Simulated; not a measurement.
Mo (Im-3m, No. 229): the input geometry of an electronic-structure calculation (not necessarily at equilibrium).

```xyz
2
Lattice="3.1500 0.0000 0.0000 0.0000 3.1500 0.0000 0.0000 0.0000 3.1500" Properties=species:S:1:pos:R:3 pbc="T T T"
Mo    0.0000    0.0000    0.0000
Mo    1.5750    1.5750    1.5750
```

Q: What will a dark-field STEM-like image along [001] show? Simulation: incoherent imaging, intensity Z^1.7 per atom, probe width 1.30 Å, thin sample. The probe carries 25 % of its weight in a tail 2.5 times as wide. The speckle of an amorphous layer was added.

A: The columns repeat on a square net with a repeat of 2.23 Å (plane group p4mm). All columns are alike (Mo). The shortest distance between visible columns is 2.23 Å in projection. Along the beam the structure repeats every 3.15 Å (by the cell; the image doesn't show it).

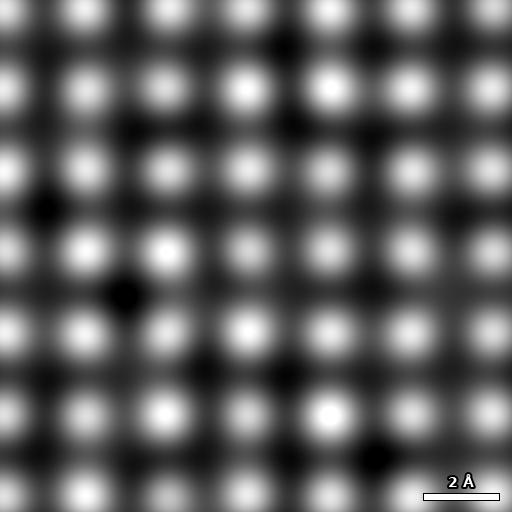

The simulated image.

Cost: a run of the PBE single point behind this took 0.91 s of wall time on 2 threads (processor not recorded). The program was a development build.
